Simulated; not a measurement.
## Run report: SnPb$_{3}$Se$_{4}$, geometry relaxation (part 1 of 2)

System: SnPb$_{3}$Se$_{4}$ (R3m, 8 atoms in the cell).
Method: DFT, PBE, plane waves, PAW, no spin polarisation.

The structure was made by a generator, so it may or may not be a known phase.

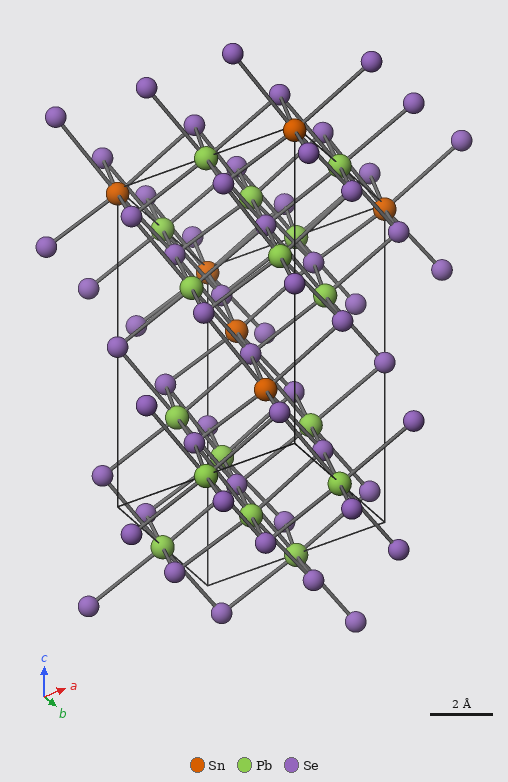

**Figure 1.** The starting structure (ball-and-stick view of the cell 3 times as large as that of the calculation, set on its symmetry axes, seen at an oblique angle; bonded neighbours outside the cell are drawn too). An atom can appear more than once, as a periodic image.

### Input file
```yaml
crystal:
  lattice:
    - [4.4250737941, 2.5548175462, 3.6245703903]
    - [-4.4250737941, 2.5548175462, 3.6245703903]
    - [0.0, -5.1096350925, 3.6245703903]
  atoms:
    - { symbol: Sn, position: [0.985180852, 0.985180852, 0.985180852] }
    - { symbol: Pb, position: [0.9970185638, 0.4970186615, 0.4970186615] }
    - { symbol: Pb, position: [0.4970186615, 0.4970186615, 0.9970185638] }
    - { symbol: Pb, position: [0.4970186615, 0.9970185638, 0.4970186615] }
    - { symbol: Se, position: [0.5025404002, 0.5025404002, 0.5025404002] }
    - { symbol: Se, position: [0.521012837, 0.0017726873, 0.0017726873] }
    - { symbol: Se, position: [0.0017726873, 0.0017726873, 0.521012837] }
    - { symbol: Se, position: [0.0017726873, 0.521012837, 0.0017726873] }
basis:
  ecutwfc: 420
kpoints:
  mp_grid: { grid: [6, 6, 6] }
hamiltonian:
  xc: pbe
scf:
  occupations: { method: gaussian, width: 0.01 }
  eigensolver: { kind: davidson }
output:
  forces: true
  eigenvalues: true
  stress: true
relax:
  adjacent_minimum: "off"
  f_tol: 0.005
  max_steps: 30
  cell: { stress_tol: 0.1, fix: [volume] }
  max_displacement: 0.1
```

Command:
```bash
dft run input.yaml --threads 4 --pin off --max-ram 8192MiB --backend cpu --events-out ev --progress --plain --runs-dir out
```

### Log
```
Engine: dft, x86_64-unknown-linux-gnu
Pseudopotentials: kind: paw
Pseudopotential: Sn, paw, valence charge 14, recommended cutoff 420 eV (normal), Sn.paw
Pseudopotential: Pb, paw, valence charge 14, recommended cutoff 420 eV (normal), Pb.paw
Pseudopotential: Se, paw, valence charge 16, recommended cutoff 420 eV (normal), Se.paw
Functional definition: PBE
  parameter kappa = 0.804
  parameter beta = 0.06672455060314922
  exchange = pbe_x(kappa = kappa, mu = beta*pi^2/3)
  correlation = pbe_c(beta = beta)
Crystal: 8 atoms, lattice volume = 245.860 Å³
Basis set: ecut = 420 eV, 4813 PW (Γ), exchange–correlation on 90×90×90 points (8 copies of the dense FFT grid, shifted against one another)
Bands: 72, of which v1, the nominal top of the filled ones, is band 60 counted from 1 (59 counted from 0)
Symmetry: 6 space group operations
Space group: R3m (ITA 160), of the structure as read, at distance tolerance 6.3e-5 Å
k-points: 32 of 216 (time reversal used)
Non-local potential: Sn, projectors of the file, l = 0: 2, l = 1: 2, l = 2: 2, l = 3: 2
Non-local potential: Pb, projectors of the file, l = 0: 2, l = 1: 2, l = 2: 2, l = 3: 2
Non-local potential: Se, projectors of the file, l = 0: 2, l = 1: 2, l = 2: 3, l = 3: 1
PAW form: soft (Blöchl's): semilocal exchange-correlation on the pseudo side does not see the compensation charge
PAW one-centre angular grid: Sn, 590 points (default); XC on 64 Gauss nodes
PAW one-centre angular grid: Pb, 590 points (default); XC on 64 Gauss nodes
PAW one-centre angular grid: Se, 590 points (default); XC on 64 Gauss nodes
Initial density: superposition of atomic densities (neutral atoms: chi_scale 0, normalization atom), corrected by the library's trained network
Initial wavefunctions: pseudopotential atomic-orbital guess
Functional: x = pbe(κ = 0.804, μ = 0.2195149727645171), c = pbe(β = 0.06672455060314922)
SCF iter   1: F=—  HF=-63623.985701 eV  |F-HF|=—  |Δ(HF+E_count)|=         —  Δρ=8.62e-4  dr2=3.21e-3  ethr=1.77e-3  ⟨swp⟩=7.0  Hψ=8958  notcnv=0
preconditioner: auto → Resta (q_TF=auto, 2.421 Å⁻¹)  ε∞=3.2  [insulator: Δε(μ)=0.098 eV  Ē_g=13.404 eV  σ=0.010 eV  W_gap=1.00  n_scr=56 (ndim 8)  ℏωp=19.8 eV  f_vac=0.031  D(μ)=0.00/eV (n_scr^D=0)  ε∞_Penn≈3.2]
SCF iter   2: F=—  HF=-63623.987156 eV  |F-HF|=—  |Δ(HF+E_count)|=   1.45e-3  Δρ=4.87e-4  dr2=8.75e-4  ethr=2.68e-6  ⟨swp⟩=5.1  Hψ=7290  notcnv=0  defer=11
iter 3 solved again at ethr=3.05e-8 eV; its pass at ethr=7.29e-7 eV (dr2=3.66e-5 eV) is discarded
SCF iter   3: F=—  HF=-63623.987150 eV  |F-HF|=—  |Δ(HF+E_count)|=   5.66e-6  Δρ=1.05e-4  dr2=3.84e-5  ethr=3.05e-8  ⟨swp⟩=4.1  Hψ=10659  notcnv=0  defer=2
SCF iter   4: F=—  HF=-63623.987152 eV  |F-HF|=—  |Δ(HF+E_count)|=   1.96e-6  Δρ=3.62e-5  dr2=3.32e-6  ethr=3.05e-8  ⟨swp⟩=4.1  Hψ=5387  notcnv=0  defer=2
SCF iter   5: F=—  HF=-63623.987156 eV  |F-HF|=—  |Δ(HF+E_count)|=   3.77e-6  Δρ=1.24e-5  dr2=6.55e-7  ethr=2.76e-9  ⟨swp⟩=4.0  Hψ=5664  notcnv=0
SCF iter   6: F=-63623.987156 eV  HF=-63623.987156 eV  |F-HF|=6.08e-8  |Δ(HF+E_count)|=   3.51e-7  Δρ=4.45e-6  dr2=6.94e-8  ethr=5.46e-10  ⟨swp⟩=3.7  Hψ=5688  notcnv=0
SCF 1 converged in 6 iterations: F = -63623.987156 eV  dr2 = 6.94e-8
  Residual-converged pass: ⟨swp⟩=4.0  Hψ=6070  notcnv=0  max |occ|·‖R‖ = 6.0e-6 eV (tolerance 6.7e-6 eV)  dr2=7.47e-8  dr2_onsite=3.47e-8  max |Δocc| = 7.1e-22
  greatest PAW one-centre occupation: 1.000 electrons in one spin orbital (limit 2), on the Se atom at site 7 (counted from 0), in its partial waves of l = 2
relax step   1: F+E_penalty+E_count = -63623.98715606 eV  Δ(F+E_penalty+E_count) = +0.000e0 eV  max|allowed force component| = 1.087e-1 eV/Å  Δτ_max = 0.0000 Å  P = -1.298 GPa  Ω = 245.860 Å³  fix = [volume]  reactions: volume -1.298 GPa  (6 SCF iters, dr2 threshold 1.00e-7 eV, accepted)
Basis set: ecut = 420 eV, 4825 PW (Γ), exchange–correlation on 90×90×90 points (8 copies of the dense FFT grid, shifted against one another)
Initial density: handed on by an earlier stage of this run
Initial wavefunctions: those handed on with the density
iter 1 solved again at ethr=8.85e-7 eV; its pass at ethr=1.00e-1 eV (dr2=1.06e-3 eV) is discarded
SCF iter   1: F=—  HF=-63623.990365 eV  |F-HF|=—  |Δ(HF+E_count)|=         —  Δρ=6.12e-4  dr2=1.53e-3  ethr=8.85e-7  ⟨swp⟩=11.6  Hψ=14614  notcnv=5  reapply=10
preconditioner: auto → Resta (q_TF=auto, 2.421 Å⁻¹)  ε∞=3.2  [insulator: Δε(μ)=0.133 eV  Ē_g=13.414 eV  σ=0.010 eV  W_gap=1.00  n_scr=56 (ndim 8)  ℏωp=19.8 eV  f_vac=0.033  D(μ)=0.00/eV (n_scr^D=0)  ε∞_Penn≈3.2]
SCF iter   2: F=—  HF=-63623.989979 eV  |F-HF|=—  |Δ(HF+E_count)|=   3.86e-4  Δρ=2.71e-4  dr2=2.29e-4  ethr=8.85e-7  ⟨swp⟩=5.1  Hψ=5365  notcnv=0  defer=10
iter 3 solved again at ethr=1.17e-8 eV; its pass at ethr=1.91e-7 eV (dr2=1.41e-5 eV) is discarded
SCF iter   3: F=—  HF=-63623.989936 eV  |F-HF|=—  |Δ(HF+E_count)|=   4.26e-5  Δρ=7.24e-5  dr2=1.40e-5  ethr=1.17e-8  ⟨swp⟩=3.3  Hψ=9306  notcnv=0  defer=1
SCF iter   4: F=-63623.989938 eV  HF=-63623.989938 eV  |F-HF|=1.33e-7  |Δ(HF+E_count)|=   1.79e-6  Δρ=1.40e-5  dr2=6.25e-7  ethr=1.16e-8  ⟨swp⟩=4.0  Hψ=4697  notcnv=0
SCF 2 converged in 4 iterations: F = -63623.989938 eV  dr2 = 6.25e-7
  Residual-converged pass: ⟨swp⟩=4.0  Hψ=6592  notcnv=0  max |occ|·‖R‖ = 1.7e-5 eV (tolerance 1.8e-5 eV)  dr2=6.46e-7  dr2_onsite=9.67e-8  max |Δocc| = 7.8e-28
relax step   2: F+E_penalty+E_count = -63623.98993812 eV  Δ(F+E_penalty+E_count) = -2.782e-3 eV  max|allowed force component| = 3.816e-2 eV/Å  Δτ_max = 0.0281 Å  P = -1.210 GPa  Ω = 245.860 Å³  energy of the carried Pulay correction = +1.479e-15 eV  fix = [volume]  reactions: volume -1.210 GPa  (4 SCF iters, dr2 threshold 7.38e-7 eV, accepted)
iter 1 solved again at ethr=1.54e-6 eV; its pass at ethr=1.00e-1 eV (dr2=1.85e-3 eV) is discarded
SCF iter   1: F=—  HF=-63623.991600 eV  |F-HF|=—  |Δ(HF+E_count)|=         —  Δρ=7.61e-4  dr2=1.87e-3  ethr=1.54e-6  ⟨swp⟩=11.0  Hψ=14938  notcnv=2  reapply=7
preconditioner: auto → Resta (q_TF=auto, 2.421 Å⁻¹)  ε∞=3.2  [insulator: Δε(μ)=0.151 eV  Ē_g=13.425 eV  σ=0.010 eV  W_gap=1.00  n_scr=56 (ndim 8)  ℏωp=19.8 eV  f_vac=0.033  D(μ)=0.00/eV (n_scr^D=0)  ε∞_Penn≈3.2]
SCF iter   2: F=—  HF=-63623.991272 eV  |F-HF|=—  |Δ(HF+E_count)|=   3.28e-4  Δρ=4.00e-4  dr2=5.44e-4  ethr=1.54e-6  ⟨swp⟩=4.5  Hψ=4674  notcnv=0  defer=19
iter 3 solved again at ethr=7.68e-9 eV; its pass at ethr=4.53e-7 eV (dr2=9.21e-6 eV) is discarded
SCF iter   3: F=—  HF=-63623.991146 eV  |F-HF|=—  |Δ(HF+E_count)|=   1.25e-4  Δρ=6.51e-5  dr2=9.10e-6  ethr=7.68e-9  ⟨swp⟩=4.1  Hψ=10841  notcnv=0  defer=2
SCF iter   4: F=—  HF=-63623.991144 eV  |F-HF|=—  |Δ(HF+E_count)|=   2.29e-6  Δρ=2.26e-5  dr2=1.52e-6  ethr=7.58e-9  ⟨swp⟩=3.0  Hψ=4926  notcnv=0
SCF iter   5: F=—  HF=-63623.991145 eV  |F-HF|=—  |Δ(HF+E_count)|=   9.73e-7  Δρ=7.44e-6  dr2=3.03e-7  ethr=1.27e-9  ⟨swp⟩=3.7  Hψ=5572  notcnv=0
SCF iter   6: F=-63623.991145 eV  HF=-63623.991145 eV  |F-HF|=3.57e-10  |Δ(HF+E_count)|=   7.21e-8  Δρ=2.68e-6  dr2=2.75e-8  ethr=2.52e-10  ⟨swp⟩=3.2  Hψ=5490  notcnv=0
SCF 3 converged in 6 iterations: F = -63623.991145 eV  dr2 = 2.75e-8
  Residual-converged pass: ⟨swp⟩=3.3  Hψ=5479  notcnv=0  max |occ|·‖R‖ = 6.2e-6 eV (tolerance 6.4e-6 eV)  dr2=2.84e-8  dr2_onsite=8.55e-9  max |Δocc| = 4.5e-38
relax step   3: F+E_penalty+E_count = -63623.99114485 eV  Δ(F+E_penalty+E_count) = -1.207e-3 eV  max|allowed force component| = 1.866e-2 eV/Å  Δτ_max = 0.0217 Å  P = -1.094 GPa  Ω = 245.860 Å³  energy of the carried Pulay correction = -4.155e-18 eV  fix = [volume]  reactions: volume -1.094 GPa  (6 SCF iters, dr2 threshold 9.10e-8 eV, accepted)
iter 1 solved again at ethr=1.60e-7 eV; its pass at ethr=1.00e-1 eV (dr2=1.92e-4 eV) is discarded
SCF iter   1: F=—  HF=-63623.991593 eV  |F-HF|=—  |Δ(HF+E_count)|=         —  Δρ=2.35e-4  dr2=1.55e-4  ethr=1.60e-7  ⟨swp⟩=11.2  Hψ=14084  notcnv=1  reapply=6
preconditioner: auto → Resta (q_TF=auto, 2.421 Å⁻¹)  ε∞=3.0  [insulator: Δε(μ)=0.161 eV  Ē_g=14.796 eV  σ=0.010 eV  W_gap=1.00  n_scr=56 (ndim 8)  ℏωp=21.2 eV  f_vac=0.033  D(μ)=0.00/eV (n_scr^D=0)  ε∞_Penn≈3.0]
SCF iter   2: F=—  HF=-63623.991567 eV  |F-HF|=—  |Δ(HF+E_count)|=   2.56e-5  Δρ=1.27e-4  dr2=4.54e-5  ethr=1.29e-7  ⟨swp⟩=2.0  Hψ=4226  notcnv=0  defer=1
iter 3 solved again at ethr=1.47e-9 eV; its pass at ethr=3.78e-8 eV (dr2=1.77e-6 eV) is discarded
SCF iter   3: F=—  HF=-63623.991565 eV  |F-HF|=—  |Δ(HF+E_count)|=   2.39e-6  Δρ=2.65e-5  dr2=1.94e-6  ethr=1.47e-9  ⟨swp⟩=4.1  Hψ=11365  notcnv=0
SCF iter   4: F=—  HF=-63623.991564 eV  |F-HF|=—  |Δ(HF+E_count)|=   2.21e-7  Δρ=8.60e-6  dr2=2.09e-7  ethr=1.47e-9  ⟨swp⟩=4.0  Hψ=5561  notcnv=0
SCF iter   5: F=—  HF=-63623.991564 eV  |F-HF|=—  |Δ(HF+E_count)|=   5.14e-8  Δρ=3.36e-6  dr2=3.92e-8  ethr=1.74e-10  ⟨swp⟩=3.8  Hψ=5584  notcnv=0
SCF iter   6: F=-63623.991564 eV  HF=-63623.991564 eV  |F-HF|=3.20e-10  |Δ(HF+E_count)|=   6.44e-9  Δρ=1.02e-6  dr2=3.85e-9  ethr=3.27e-11  ⟨swp⟩=3.7  Hψ=5625  notcnv=0
SCF 4 converged in 6 iterations: F = -63623.991564 eV  dr2 = 3.85e-9
  Residual-converged pass: ⟨swp⟩=3.1  Hψ=5322  notcnv=0  max |occ|·‖R‖ = 2.9e-6 eV (tolerance 3.1e-6 eV)  dr2=3.90e-9  dr2_onsite=1.53e-9  max |Δocc| = 1.4e-33
  greatest PAW one-centre occupation: 1.000 electrons in one spin orbital (limit 2), on the Se atom at site 6 (counted from 0), in its partial waves of l = 2
relax step   4: F+E_penalty+E_count = -63623.99156443 eV  Δ(F+E_penalty+E_count) = -4.196e-4 eV  max|allowed force component| = 1.175e-2 eV/Å  Δτ_max = 0.0054 Å  P = -1.109 GPa  Ω = 245.860 Å³  energy of the carried Pulay correction = -4.155e-18 eV  fix = [volume]  reactions: volume -1.109 GPa  (6 SCF iters, dr2 threshold 2.18e-8 eV, accepted)
Basis set: ecut = 420 eV, 4837 PW (Γ), exchange–correlation on 90×90×90 points (8 copies of the dense FFT grid, shifted against one another)
iter 1 solved again at ethr=6.43e-7 eV; its pass at ethr=1.00e-1 eV (dr2=7.72e-4 eV) is discarded
SCF iter   1: F=—  HF=-63623.992053 eV  |F-HF|=—  |Δ(HF+E_count)|=         —  Δρ=5.00e-4  dr2=5.40e-4  ethr=6.43e-7  ⟨swp⟩=11.6  Hψ=14639  notcnv=4  reapply=6
preconditioner: auto → Resta (q_TF=auto, 2.421 Å⁻¹)  ε∞=3.2  [insulator: Δε(μ)=0.145 eV  Ē_g=13.427 eV  σ=0.010 eV  W_gap=1.00  n_scr=56 (ndim 8)  ℏωp=19.8 eV  f_vac=0.032  D(μ)=0.00/eV (n_scr^D=0)  ε∞_Penn≈3.2]
SCF iter   2: F=—  HF=-63623.992047 eV  |F-HF|=—  |Δ(HF+E_count)|=   6.01e-6  Δρ=2.73e-4  dr2=1.69e-4  ethr=4.50e-7  ⟨swp⟩=2.1  Hψ=4273  notcnv=0
iter 3 solved again at ethr=4.81e-9 eV; its pass at ethr=1.41e-7 eV (dr2=5.77e-6 eV) is discarded
SCF iter   3: F=—  HF=-63623.992021 eV  |F-HF|=—  |Δ(HF+E_count)|=   2.59e-5  Δρ=5.09e-5  dr2=6.04e-6  ethr=4.81e-9  ⟨swp⟩=4.0  Hψ=11215  notcnv=0
SCF iter   4: F=—  HF=-63623.992021 eV  |F-HF|=—  |Δ(HF+E_count)|=   5.56e-7  Δρ=1.68e-5  dr2=8.40e-7  ethr=4.81e-9  ⟨swp⟩=4.0  Hψ=6245  notcnv=0
SCF iter   5: F=—  HF=-63623.992021 eV  |F-HF|=—  |Δ(HF+E_count)|=   2.36e-7  Δρ=6.44e-6  dr2=1.36e-7  ethr=7.00e-10  ⟨swp⟩=3.1  Hψ=5629  notcnv=0
SCF iter   6: F=—  HF=-63623.992021 eV  |F-HF|=—  |Δ(HF+E_count)|=   4.52e-8  Δρ=2.62e-6  dr2=1.94e-8  ethr=1.13e-10  ⟨swp⟩=4.0  Hψ=5849  notcnv=0
SCF iter   7: F=-63623.992021 eV  HF=-63623.992021 eV  |F-HF|=1.38e-9  |Δ(HF+E_count)|=   8.51e-9  Δρ=7.39e-7  dr2=1.60e-9  ethr=1.62e-11  ⟨swp⟩=3.1  Hψ=5343  notcnv=0
SCF 5 converged in 7 iterations: F = -63623.992021 eV  dr2 = 1.60e-9
  Residual-converged pass: ⟨swp⟩=3.1  Hψ=5577  notcnv=0  max |occ|·‖R‖ = 1.8e-6 eV (tolerance 2.0e-6 eV)  dr2=1.58e-9  dr2_onsite=9.73e-11  max |Δocc| = 3.7e-29
  greatest PAW one-centre occupation: 1.000 electrons in one spin orbital (limit 2), on the Se atom at site 5 (counted from 0), in its partial waves of l = 2
relax step   5: F+E_penalty+E_count = -63623.99202060 eV  Δ(F+E_penalty+E_count) = -4.562e-4 eV  max|allowed force component| = 3.114e-3 eV/Å  Δτ_max = 0.0137 Å  P = -1.090 GPa  Ω = 245.860 Å³  fix = [volume]  reactions: volume -1.090 GPa  (7 SCF iters, dr2 threshold 8.63e-9 eV, accepted)
iter 1 solved again at ethr=3.02e-7 eV; its pass at ethr=1.00e-1 eV (dr2=3.62e-4 eV) is discarded
SCF iter   1: F=—  HF=-63623.992150 eV  |F-HF|=—  |Δ(HF+E_count)|=         —  Δρ=2.52e-4  dr2=1.34e-4  ethr=3.02e-7  ⟨swp⟩=10.6  Hψ=14845  notcnv=3  reapply=6
preconditioner: auto → Resta (q_TF=auto, 2.421 Å⁻¹)  ε∞=3.2  [insulator: Δε(μ)=0.138 eV  Ē_g=13.426 eV  σ=0.010 eV  W_gap=1.00  n_scr=56 (ndim 8)  ℏωp=19.8 eV  f_vac=0.032  D(μ)=0.00/eV (n_scr^D=0)  ε∞_Penn≈3.2]
SCF iter   2: F=—  HF=-63623.992181 eV  |F-HF|=—  |Δ(HF+E_count)|=   3.12e-5  Δρ=1.38e-4  dr2=4.24e-5  ethr=1.12e-7  ⟨swp⟩=2.1  Hψ=4230  notcnv=0
iter 3 solved again at ethr=1.29e-9 eV; its pass at ethr=3.54e-8 eV (dr2=1.55e-6 eV) is discarded
SCF iter   3: F=—  HF=-63623.992143 eV  |F-HF|=—  |Δ(HF+E_count)|=   3.82e-5  Δρ=2.62e-5  dr2=1.56e-6  ethr=1.29e-9  ⟨swp⟩=4.0  Hψ=10695  notcnv=0
SCF iter   4: F=—  HF=-63623.992143 eV  |F-HF|=—  |Δ(HF+E_count)|=   3.38e-7  Δρ=8.52e-6  dr2=2.25e-7  ethr=1.29e-9  ⟨swp⟩=4.0  Hψ=6054  notcnv=0
SCF iter   5: F=—  HF=-63623.992143 eV  |F-HF|=—  |Δ(HF+E_count)|=   2.08e-8  Δρ=3.63e-6  dr2=4.25e-8  ethr=1.87e-10  ⟨swp⟩=3.1  Hψ=5498  notcnv=0
SCF iter   6: F=—  HF=-63623.992143 eV  |F-HF|=—  |Δ(HF+E_count)|=   1.33e-8  Δρ=1.42e-6  dr2=6.00e-9  ethr=3.55e-11  ⟨swp⟩=4.0  Hψ=5527  notcnv=0
SCF iter   7: F=—  HF=-63623.992143 eV  |F-HF|=—  |Δ(HF+E_count)|=   3.25e-9  Δρ=3.74e-7  dr2=4.96e-10  ethr=5.00e-12  ⟨swp⟩=3.6  Hψ=5298  notcnv=0
SCF iter   8: F=-63623.992143 eV  HF=-63623.992143 eV  |F-HF|=2.18e-11  |Δ(HF+E_count)|=  4.73e-10  Δρ=1.29e-7  dr2=3.26e-11  ethr=1.29e-12 (applied; sched 1.00e-12)  ⟨swp⟩=3.0  Hψ=4672  notcnv=0
SCF 6 converged in 8 iterations: F = -63623.992143 eV  dr2 = 3.26e-11
  Residual-converged pass: ⟨swp⟩=3.8  Hψ=6337  notcnv=0  max |occ|·‖R‖ = 3.8e-7 eV (tolerance 3.8e-7 eV)  dr2=3.18e-11  dr2_onsite=8.19e-12  max |Δocc| = 1.5e-27
relax step   6: F+E_penalty+E_count = -63623.99214338 eV  Δ(F+E_penalty+E_count) = -1.228e-4 eV  max|allowed force component| = 2.911e-3 eV/Å  Δτ_max = 0.0066 Å  P = -1.067 GPa  Ω = 245.860 Å³  energy of the carried Pulay correction = -4.155e-18 eV  fix = [volume]  reactions: volume -1.067 GPa  (8 SCF iters, accepted)
Initial wavefunctions: pseudopotential atomic-orbital guess (no wavefunctions were taken with the density)
iter 1 solved again at ethr=2.35e-6 eV; its pass at ethr=1.00e-1 eV (dr2=2.82e-3 eV) is discarded
SCF iter   1: F=—  HF=-63623.991199 eV  |F-HF|=—  |Δ(HF+E_count)|=         —  Δρ=1.26e-4  dr2=8.78e-7  ethr=2.35e-6  ⟨swp⟩=13.4  Hψ=21537  notcnv=0  reapply=27
preconditioner: auto → Resta (q_TF=auto, 2.421 Å⁻¹)  ε∞=3.2  [insulator: Δε(μ)=0.137 eV  Ē_g=13.425 eV  σ=0.010 eV  W_gap=1.00  n_scr=56 (ndim 8)  ℏωp=19.8 eV  f_vac=0.032  D(μ)=0.00/eV (n_scr^D=0)  ε∞_Penn≈3.2]
SCF iter   2: F=—  HF=-63623.991905 eV  |F-HF|=—  |Δ(HF+E_count)|=   7.06e-4  Δρ=6.34e-5  dr2=2.36e-7  ethr=7.32e-10  ⟨swp⟩=5.2  Hψ=7681  notcnv=0
SCF iter   3: F=—  HF=-63623.992140 eV  |F-HF|=—  |Δ(HF+E_count)|=   2.34e-4  Δρ=1.01e-5  dr2=2.54e-8  ethr=1.96e-10  ⟨swp⟩=3.4  Hψ=4905  notcnv=0
SCF iter   4: F=—  HF=-63623.992145 eV  |F-HF|=—  |Δ(HF+E_count)|=   5.78e-6  Δρ=1.08e-6  dr2=3.05e-9  ethr=2.12e-11  ⟨swp⟩=3.5  Hψ=5483  notcnv=0
SCF iter   5: F=—  HF=-63623.992145 eV  |F-HF|=—  |Δ(HF+E_count)|=   1.14e-8  Δρ=3.35e-7  dr2=3.47e-10  ethr=2.54e-12  ⟨swp⟩=3.8  Hψ=4862  notcnv=0
SCF iter   6: F=-63623.992145 eV  HF=-63623.992145 eV  |F-HF|=2.18e-11  |Δ(HF+E_count)|=  3.20e-10  Δρ=6.94e-8  dr2=2.54e-11  ethr=1.22e-12 (applied; sched 1.00e-12)  ⟨swp⟩=3.3  Hψ=4382  notcnv=0
SCF 7 converged in 6 iterations: F = -63623.992145 eV  dr2 = 2.54e-11
  Residual-converged pass: ⟨swp⟩=4.0  Hψ=6008  notcnv=0  max |occ|·‖R‖ = 3.8e-7 eV (tolerance 3.8e-7 eV)  dr2=3.65e-11  dr2_onsite=2.09e-12  max |Δocc| = 1.2e-27
relax step   7: F+E_penalty+E_count = -63623.99214539 eV  Δ(F+E_penalty+E_count) = -2.011e-6 eV  max|allowed force component| = 2.916e-3 eV/Å  Δτ_max = 0.0000 Å  P = -1.067 GPa  Ω = 245.860 Å³  fix = [volume]  reactions: volume -1.067 GPa  stress off target by 1.99e-2 GPa on what of the cell is left free  SCF on the basis re-selected at this cell (its energy is not comparable with the rows above)  (6 SCF iters)
```

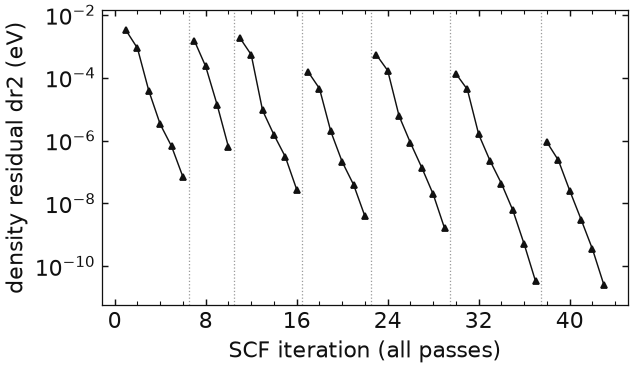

**Figure 2.** Convergence of the self-consistent field: density residual dr2 against the SCF iteration. The dotted lines part the SCF passes of the relaxation: geometry steps, rejected trials and re-solves on a re-selected basis. The 7 passes take 4 to 8 iterations each, 43 in all.

The run behind this (8 atoms in its input) took 46 s of wall time on 4 threads of AMD EPYC 9R45 (Zen 5), with a peak memory of 0.96 GiB. The host was shared with other jobs. The program was a development build.
